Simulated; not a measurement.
## Run report: GeH3ClO2, molecular dynamics (part 1 of 2)

The run: molecular dynamics of GeH3ClO2. Method and program: RKS PBE-D4/def2-SVP.

It belongs to a series of runs on one base structure; here: dynamics from the last frame of an earlier run. Figures and captions count atoms from 1; the log counts them from 0 in places.

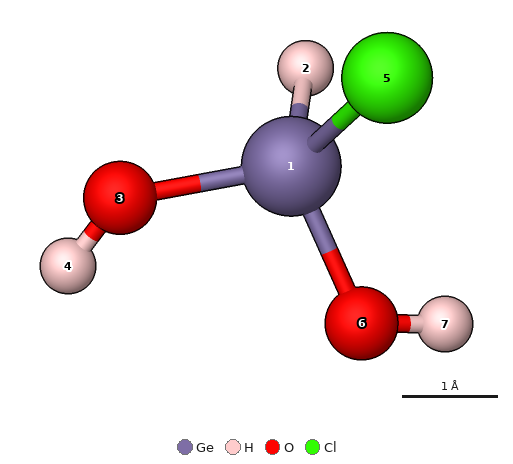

The input geometry (ball-and-stick view, seen at a tilt; atoms are numbered from 1 in the order of the input). Sticks mark near contacts.

**Input**
```yaml
crystal:
  periodic: [false, false, false]
  atoms:
    - { symbol: Ge, position_ang: [0.074404, -0.081007, 0.265094] }
    - { symbol: H, position_ang: [0.167254, 0.37314, 1.846757] }
    - { symbol: O, position_ang: [1.802165, -0.221737, -0.368294] }
    - { symbol: H, position_ang: [2.377488, -0.977425, -0.455507] }
    - { symbol: Cl, position_ang: [-1.168334, 1.343253, -0.651264] }
    - { symbol: O, position_ang: [-0.668833, -1.698352, -0.109063] }
    - { symbol: H, position_ang: [-1.472895, -1.879208, 0.356087] }
basis:
  gaussian: { orbitals: def2-SVP }
hamiltonian:
  xc: pbe
  dispersion: d4
md:
  timestep: 0.5
  n_steps: 100
  ensemble: nvt_nose_hoover
  temperature: 400.0
  initial_velocities: maxwell_boltzmann
  seed: 318492
  nose_hoover: { tau: 300.0, chain_length: 1 }
```

Run as:
```bash
dft run input.yaml --threads 1 --pin off --max-ram 2048MiB --backend cpu --events-out ev --progress --plain --runs-dir out
```

**The program's output**
```
Engine: dft, aarch64-unknown-linux-gnu
Functional definition: PBE
  parameter kappa = 0.804
  parameter beta = 0.06672455060314922
  exchange = pbe_x(kappa = kappa, mu = beta*pi^2/3)
  correlation = pbe_c(beta = beta)
1006 factors; their error is unknown
mean field evaluation 1: about -73142.4169 eV, gradient 8.0e1 eV
mean field evaluation 2: about -73023.2930 eV, gradient 2.3e2 eV
mean field evaluation 4: about -73152.6919 eV, gradient 1.8e1 eV
mean field evaluation 8: about -73153.3762 eV, gradient 9.9e-2 eV
mean field evaluation 16: about -73153.3191 eV, gradient 1.7e-5 eV
mean field -73153.31905370 eV, -2688.3348901230 hartree, gradient 1.7e-5 eV, S^2 0.000000; 0 other end points of the search recorded, 0 dependent functions left out
the calculation of the forces begins
reference -73153.31908359 eV, -2688.3348912213 hartree; 34, 34 occupied and 59, 59 virtual orbitals, 1006 factors
md step     0: t =     0.00 fs  T =   400.0 K  F+E_penalty+E_count = -73153.46361722 eV  E_kin = 0.258520 eV  conserved = -73153.20509722 eV  (27 SCF iters)
these checks for a lower state are left out or cut short: starts, cluster_reference, orbital_swaps, neighbouring_geometries, increment
1006 factors; their error is unknown
mean field -73153.31103241 eV, -2688.3345953460 hartree, gradient 5.7e-5 eV, S^2 0.000000; 0 other end points of the search recorded, 0 dependent functions left out
the calculation of the forces begins
reference -73153.31106230 eV, -2688.3345964444 hartree; 34, 34 occupied and 59, 59 virtual orbitals, 1006 factors
md step     1: t =     0.50 fs  T =   388.2 K  F+E_penalty+E_count = -73153.45586301 eV  E_kin = 0.250885 eV  conserved = -73153.20497798 eV  (26 SCF iters, 3 dispersion substeps)
[... from here on the SCF iterations and repeated set-up lines of each step are left out, up to the last step ...]
md step     2: t =     1.00 fs  T =   395.1 K  F+E_penalty+E_count = -73153.46054642 eV  E_kin = 0.255379 eV  conserved = -73153.20516746 eV  (25 SCF iters, 3 dispersion substeps)
md step     3: t =     1.50 fs  T =   416.7 K  F+E_penalty+E_count = -73153.47483002 eV  E_kin = 0.269306 eV  conserved = -73153.20552431 eV  (26 SCF iters, 3 dispersion substeps)
md step     4: t =     2.00 fs  T =   444.8 K  F+E_penalty+E_count = -73153.49329319 eV  E_kin = 0.287473 eV  conserved = -73153.20582051 eV  (26 SCF iters, 3 dispersion substeps)
md step     5: t =     2.50 fs  T =   472.6 K  F+E_penalty+E_count = -73153.51134502 eV  E_kin = 0.305436 eV  conserved = -73153.20590855 eV  (26 SCF iters, 3 dispersion substeps)
md step     6: t =     3.00 fs  T =   497.8 K  F+E_penalty+E_count = -73153.52751179 eV  E_kin = 0.321718 eV  conserved = -73153.20579363 eV  (26 SCF iters, 3 dispersion substeps)
md step     7: t =     3.50 fs  T =   522.8 K  F+E_penalty+E_count = -73153.54345816 eV  E_kin = 0.337869 eV  conserved = -73153.20558782 eV  (26 SCF iters, 3 dispersion substeps)
md step     8: t =     4.00 fs  T =   552.2 K  F+E_penalty+E_count = -73153.56232882 eV  E_kin = 0.356902 eV  conserved = -73153.20542372 eV  (27 SCF iters, 3 dispersion substeps)
md step     9: t =     4.50 fs  T =   589.9 K  F+E_penalty+E_count = -73153.58668132 eV  E_kin = 0.381278 eV  conserved = -73153.20539757 eV  (27 SCF iters, 3 dispersion substeps)
md step    10: t =     5.00 fs  T =   636.5 K  F+E_penalty+E_count = -73153.61694848 eV  E_kin = 0.411394 eV  conserved = -73153.20554533 eV  (27 SCF iters, 3 dispersion substeps)
md step    11: t =     5.50 fs  T =   688.5 K  F+E_penalty+E_count = -73153.65082047 eV  E_kin = 0.444960 eV  conserved = -73153.20584553 eV  (27 SCF iters, 3 dispersion substeps)
md step    12: t =     6.00 fs  T =   738.5 K  F+E_penalty+E_count = -73153.68356114 eV  E_kin = 0.477307 eV  conserved = -73153.20623088 eV  (25 SCF iters, 3 dispersion substeps)
md step    13: t =     6.50 fs  T =   777.5 K  F+E_penalty+E_count = -73153.70911578 eV  E_kin = 0.502488 eV  conserved = -73153.20659409 eV  (26 SCF iters, 3 dispersion substeps)
md step    14: t =     7.00 fs  T =   796.8 K  F+E_penalty+E_count = -73153.72182083 eV  E_kin = 0.514961 eV  conserved = -73153.20681324 eV  (26 SCF iters, 3 dispersion substeps)
md step    15: t =     7.50 fs  T =   791.4 K  F+E_penalty+E_count = -73153.71835597 eV  E_kin = 0.511510 eV  conserved = -73153.20678266 eV  (25 SCF iters, 3 dispersion substeps)
md step    16: t =     8.00 fs  T =   762.6 K  F+E_penalty+E_count = -73153.69938582 eV  E_kin = 0.492839 eV  conserved = -73153.20646442 eV  (25 SCF iters, 3 dispersion substeps)
md step    17: t =     8.50 fs  T =   718.0 K  F+E_penalty+E_count = -73153.67007973 eV  E_kin = 0.464035 eV  conserved = -73153.20594145 eV  (24 SCF iters, 3 dispersion substeps)
md step    18: t =     9.00 fs  T =   670.3 K  F+E_penalty+E_count = -73153.63873900 eV  E_kin = 0.433191 eV  conserved = -73153.20542456 eV  (27 SCF iters, 3 dispersion substeps)
md step    19: t =     9.50 fs  T =   631.6 K  F+E_penalty+E_count = -73153.61353304 eV  E_kin = 0.408232 eV  conserved = -73153.20515558 eV  (26 SCF iters, 3 dispersion substeps)
md step    20: t =    10.00 fs  T =   608.7 K  F+E_penalty+E_count = -73153.59883304 eV  E_kin = 0.393418 eV  conserved = -73153.20524859 eV  (28 SCF iters, 3 dispersion substeps)
md step    21: t =    10.50 fs  T =   599.9 K  F+E_penalty+E_count = -73153.59349361 eV  E_kin = 0.387700 eV  conserved = -73153.20560459 eV  (26 SCF iters, 3 dispersion substeps)
md step    22: t =    11.00 fs  T =   597.4 K  F+E_penalty+E_count = -73153.59228118 eV  E_kin = 0.386071 eV  conserved = -73153.20599787 eV  (26 SCF iters, 3 dispersion substeps)
md step    23: t =    11.50 fs  T =   592.2 K  F+E_penalty+E_count = -73153.58922213 eV  E_kin = 0.382746 eV  conserved = -73153.20623993 eV  (27 SCF iters, 3 dispersion substeps)
md step    24: t =    12.00 fs  T =   578.6 K  F+E_penalty+E_count = -73153.58049005 eV  E_kin = 0.373958 eV  conserved = -73153.20627127 eV  (27 SCF iters, 3 dispersion substeps)
md step    25: t =    12.50 fs  T =   555.5 K  F+E_penalty+E_count = -73153.56542260 eV  E_kin = 0.358997 eV  conserved = -73153.20614027 eV  (27 SCF iters, 3 dispersion substeps)
md step    26: t =    13.00 fs  T =   525.5 K  F+E_penalty+E_count = -73153.54585811 eV  E_kin = 0.339608 eV  conserved = -73153.20594051 eV  (27 SCF iters, 3 dispersion substeps)
md step    27: t =    13.50 fs  T =   493.0 K  F+E_penalty+E_count = -73153.52471545 eV  E_kin = 0.318622 eV  conserved = -73153.20576028 eV  (27 SCF iters, 3 dispersion substeps)
md step    28: t =    14.00 fs  T =   462.0 K  F+E_penalty+E_count = -73153.50462074 eV  E_kin = 0.298608 eV  conserved = -73153.20565660 eV  (26 SCF iters, 3 dispersion substeps)
md step    29: t =    14.50 fs  T =   434.7 K  F+E_penalty+E_count = -73153.48700584 eV  E_kin = 0.280978 eV  conserved = -73153.20565034 eV  (27 SCF iters, 3 dispersion substeps)
md step    30: t =    15.00 fs  T =   411.1 K  F+E_penalty+E_count = -73153.47181533 eV  E_kin = 0.265698 eV  conserved = -73153.20572019 eV  (27 SCF iters, 3 dispersion substeps)
md step    31: t =    15.50 fs  T =   389.4 K  F+E_penalty+E_count = -73153.45786813 eV  E_kin = 0.251641 eV  conserved = -73153.20581035 eV  (27 SCF iters, 3 dispersion substeps)
md step    32: t =    16.00 fs  T =   367.5 K  F+E_penalty+E_count = -73153.44379826 eV  E_kin = 0.237529 eV  conserved = -73153.20583396 eV  (27 SCF iters, 3 dispersion substeps)
md step    33: t =    16.50 fs  T =   345.4 K  F+E_penalty+E_count = -73153.42939029 eV  E_kin = 0.223228 eV  conserved = -73153.20571076 eV  (27 SCF iters, 3 dispersion substeps)
md step    34: t =    17.00 fs  T =   326.3 K  F+E_penalty+E_count = -73153.41677900 eV  E_kin = 0.210894 eV  conserved = -73153.20541733 eV  (26 SCF iters, 3 dispersion substeps)
md step    35: t =    17.50 fs  T =   317.5 K  F+E_penalty+E_count = -73153.41071042 eV  E_kin = 0.205189 eV  conserved = -73153.20503890 eV  (27 SCF iters, 3 dispersion substeps)
md step    36: t =    18.00 fs  T =   327.8 K  F+E_penalty+E_count = -73153.41711454 eV  E_kin = 0.211848 eV  conserved = -73153.20476952 eV  (27 SCF iters, 3 dispersion substeps)
md step    37: t =    18.50 fs  T =   363.3 K  F+E_penalty+E_count = -73153.44012651 eV  E_kin = 0.234809 eV  conserved = -73153.20480427 eV  (27 SCF iters, 3 dispersion substeps)
md step    38: t =    19.00 fs  T =   423.2 K  F+E_penalty+E_count = -73153.47919814 eV  E_kin = 0.273484 eV  conserved = -73153.20518317 eV  (26 SCF iters, 3 dispersion substeps)
md step    39: t =    19.50 fs  T =   498.6 K  F+E_penalty+E_count = -73153.52855000 eV  E_kin = 0.322261 eV  conserved = -73153.20573778 eV  (26 SCF iters, 3 dispersion substeps)
md step    40: t =    20.00 fs  T =   577.0 K  F+E_penalty+E_count = -73153.57969339 eV  E_kin = 0.372905 eV  conserved = -73153.20621272 eV  (26 SCF iters, 3 dispersion substeps)
md step    41: t =    20.50 fs  T =   647.1 K  F+E_penalty+E_count = -73153.62527802 eV  E_kin = 0.418234 eV  conserved = -73153.20643922 eV  (26 SCF iters, 3 dispersion substeps)
md step    42: t =    21.00 fs  T =   703.5 K  F+E_penalty+E_count = -73153.66171704 eV  E_kin = 0.454668 eV  conserved = -73153.20641056 eV  (27 SCF iters, 3 dispersion substeps)
md step    43: t =    21.50 fs  T =   746.6 K  F+E_penalty+E_count = -73153.68942053 eV  E_kin = 0.482514 eV  conserved = -73153.20622998 eV  (26 SCF iters, 3 dispersion substeps)
md step    44: t =    22.00 fs  T =   780.6 K  F+E_penalty+E_count = -73153.71126520 eV  E_kin = 0.504517 eV  conserved = -73153.20602934 eV  (26 SCF iters, 3 dispersion substeps)
md step    45: t =    22.50 fs  T =   810.6 K  F+E_penalty+E_count = -73153.73055400 eV  E_kin = 0.523883 eV  conserved = -73153.20590481 eV  (25 SCF iters, 3 dispersion substeps)
md step    46: t =    23.00 fs  T =   839.7 K  F+E_penalty+E_count = -73153.74942825 eV  E_kin = 0.542710 eV  conserved = -73153.20590042 eV  (25 SCF iters, 3 dispersion substeps)
md step    47: t =    23.50 fs  T =   868.3 K  F+E_penalty+E_count = -73153.76809260 eV  E_kin = 0.561209 eV  conserved = -73153.20600918 eV  (25 SCF iters, 3 dispersion substeps)
md step    48: t =    24.00 fs  T =   893.9 K  F+E_penalty+E_count = -73153.78486701 eV  E_kin = 0.577747 eV  conserved = -73153.20618313 eV  (25 SCF iters, 3 dispersion substeps)
md step    49: t =    24.50 fs  T =   912.3 K  F+E_penalty+E_count = -73153.79694011 eV  E_kin = 0.589594 eV  conserved = -73153.20634089 eV  (25 SCF iters, 3 dispersion substeps)
md step    50: t =    25.00 fs  T =   919.4 K  F+E_penalty+E_count = -73153.80167458 eV  E_kin = 0.594213 eV  conserved = -73153.20638289 eV  (25 SCF iters, 3 dispersion substeps)
md step    51: t =    25.50 fs  T =   914.2 K  F+E_penalty+E_count = -73153.79819936 eV  E_kin = 0.590819 eV  conserved = -73153.20622500 eV  (24 SCF iters, 3 dispersion substeps)
md step    52: t =    26.00 fs  T =   899.9 K  F+E_penalty+E_count = -73153.78872692 eV  E_kin = 0.581635 eV  conserved = -73153.20585582 eV  (24 SCF iters, 3 dispersion substeps)
md step    53: t =    26.50 fs  T =   885.0 K  F+E_penalty+E_count = -73153.77867427 eV  E_kin = 0.571954 eV  conserved = -73153.20540011 eV  (25 SCF iters, 3 dispersion substeps)
md step    54: t =    27.00 fs  T =   879.2 K  F+E_penalty+E_count = -73153.77472811 eV  E_kin = 0.568220 eV  conserved = -73153.20510218 eV  (26 SCF iters, 3 dispersion substeps)
md step    55: t =    27.50 fs  T =   888.9 K  F+E_penalty+E_count = -73153.78117243 eV  E_kin = 0.574490 eV  conserved = -73153.20518604 eV  (26 SCF iters, 3 dispersion substeps)
md step    56: t =    28.00 fs  T =   911.9 K  F+E_penalty+E_count = -73153.79660776 eV  E_kin = 0.589350 eV  conserved = -73153.20566541 eV  (24 SCF iters, 3 dispersion substeps)
md step    57: t =    28.50 fs  T =   937.3 K  F+E_penalty+E_count = -73153.81377200 eV  E_kin = 0.605775 eV  conserved = -73153.20630139 eV  (26 SCF iters, 3 dispersion substeps)
md step    58: t =    29.00 fs  T =   950.8 K  F+E_penalty+E_count = -73153.82306159 eV  E_kin = 0.614489 eV  conserved = -73153.20676805 eV  (26 SCF iters, 3 dispersion substeps)
md step    59: t =    29.50 fs  T =   941.6 K  F+E_penalty+E_count = -73153.81737110 eV  E_kin = 0.608582 eV  conserved = -73153.20686924 eV  (26 SCF iters, 3 dispersion substeps)
md step    60: t =    30.00 fs  T =   907.4 K  F+E_penalty+E_count = -73153.79511214 eV  E_kin = 0.586460 eV  conserved = -73153.20661609 eV  (27 SCF iters, 3 dispersion substeps)
md step    61: t =    30.50 fs  T =   853.9 K  F+E_penalty+E_count = -73153.76015538 eV  E_kin = 0.551844 eV  conserved = -73153.20616099 eV  (27 SCF iters, 3 dispersion substeps)
md step    62: t =    31.00 fs  T =   791.6 K  F+E_penalty+E_count = -73153.71956497 eV  E_kin = 0.511616 eV  conserved = -73153.20568770 eV  (27 SCF iters, 3 dispersion substeps)
md step    63: t =    31.50 fs  T =   731.9 K  F+E_penalty+E_count = -73153.68073020 eV  E_kin = 0.473020 eV  conserved = -73153.20534431 eV  (27 SCF iters, 3 dispersion substeps)
md step    64: t =    32.00 fs  T =   682.9 K  F+E_penalty+E_count = -73153.64903298 eV  E_kin = 0.441361 eV  conserved = -73153.20520618 eV  (28 SCF iters, 3 dispersion substeps)
md step    65: t =    32.50 fs  T =   647.9 K  F+E_penalty+E_count = -73153.62657843 eV  E_kin = 0.418734 eV  conserved = -73153.20528382 eV  (27 SCF iters, 3 dispersion substeps)
md step    66: t =    33.00 fs  T =   624.9 K  F+E_penalty+E_count = -73153.61204490 eV  E_kin = 0.403872 eV  conserved = -73153.20551950 eV  (27 SCF iters, 3 dispersion substeps)
md step    67: t =    33.50 fs  T =   608.2 K  F+E_penalty+E_count = -73153.60163703 eV  E_kin = 0.393095 eV  conserved = -73153.20579678 eV  (27 SCF iters, 3 dispersion substeps)
md step    68: t =    34.00 fs  T =   591.3 K  F+E_penalty+E_count = -73153.59097906 eV  E_kin = 0.382182 eV  conserved = -73153.20596264 eV  (27 SCF iters, 3 dispersion substeps)
md step    69: t =    34.50 fs  T =   570.5 K  F+E_penalty+E_count = -73153.57751722 eV  E_kin = 0.368707 eV  conserved = -73153.20588770 eV  (27 SCF iters, 3 dispersion substeps)
md step    70: t =    35.00 fs  T =   547.6 K  F+E_penalty+E_count = -73153.56246974 eV  E_kin = 0.353908 eV  conserved = -73153.20555395 eV  (27 SCF iters, 3 dispersion substeps)
md step    71: t =    35.50 fs  T =   530.4 K  F+E_penalty+E_count = -73153.55098788 eV  E_kin = 0.342777 eV  conserved = -73153.20512011 eV  (26 SCF iters, 3 dispersion substeps)
md step    72: t =    36.00 fs  T =   528.6 K  F+E_penalty+E_count = -73153.54965705 eV  E_kin = 0.341613 eV  conserved = -73153.20487058 eV  (26 SCF iters, 3 dispersion substeps)
md step    73: t =    36.50 fs  T =   547.6 K  F+E_penalty+E_count = -73153.56221684 eV  E_kin = 0.353934 eV  conserved = -73153.20502539 eV  (26 SCF iters, 3 dispersion substeps)
md step    74: t =    37.00 fs  T =   584.0 K  F+E_penalty+E_count = -73153.58632093 eV  E_kin = 0.377419 eV  conserved = -73153.20555566 eV  (26 SCF iters, 3 dispersion substeps)
md step    75: t =    37.50 fs  T =   625.7 K  F+E_penalty+E_count = -73153.61399608 eV  E_kin = 0.404362 eV  conserved = -73153.20619041 eV  (26 SCF iters, 3 dispersion substeps)
md step    76: t =    38.00 fs  T =   658.3 K  F+E_penalty+E_count = -73153.63564708 eV  E_kin = 0.425470 eV  conserved = -73153.20662983 eV  (25 SCF iters, 3 dispersion substeps)
md step    77: t =    38.50 fs  T =   671.9 K  F+E_penalty+E_count = -73153.64463590 eV  E_kin = 0.434257 eV  conserved = -73153.20672321 eV  (25 SCF iters, 3 dispersion substeps)
md step    78: t =    39.00 fs  T =   664.4 K  F+E_penalty+E_count = -73153.63966001 eV  E_kin = 0.429388 eV  conserved = -73153.20650543 eV  (26 SCF iters, 3 dispersion substeps)
md step    79: t =    39.50 fs  T =   641.1 K  F+E_penalty+E_count = -73153.62433714 eV  E_kin = 0.414351 eV  conserved = -73153.20610906 eV  (26 SCF iters, 3 dispersion substeps)
md step    80: t =    40.00 fs  T =   612.0 K  F+E_penalty+E_count = -73153.60518071 eV  E_kin = 0.395521 eV  conserved = -73153.20567516 eV  (26 SCF iters, 3 dispersion substeps)
md step    81: t =    40.50 fs  T =   587.8 K  F+E_penalty+E_count = -73153.58930942 eV  E_kin = 0.379905 eV  conserved = -73153.20531708 eV  (26 SCF iters, 3 dispersion substeps)
md step    82: t =    41.00 fs  T =   577.5 K  F+E_penalty+E_count = -73153.58256304 eV  E_kin = 0.373259 eV  conserved = -73153.20511479 eV  (26 SCF iters, 3 dispersion substeps)
md step    83: t =    41.50 fs  T =   586.1 K  F+E_penalty+E_count = -73153.58817797 eV  E_kin = 0.378773 eV  conserved = -73153.20511302 eV  (25 SCF iters, 3 dispersion substeps)
md step    84: t =    42.00 fs  T =   613.3 K  F+E_penalty+E_count = -73153.60608655 eV  E_kin = 0.396379 eV  conserved = -73153.20530903 eV  (26 SCF iters, 3 dispersion substeps)
md step    85: t =    42.50 fs  T =   654.3 K  F+E_penalty+E_count = -73153.63304833 eV  E_kin = 0.422906 eV  conserved = -73153.20563034 eV  (25 SCF iters, 3 dispersion substeps)
```

The PBE-D4/def2-SVP dynamics run behind this (7 atoms in its input) took 3.3 min of wall time on one thread of Arm Neoverse V2, with a peak memory of 0.12 GiB. The host was shared, so the time is rough. The program was a development build.
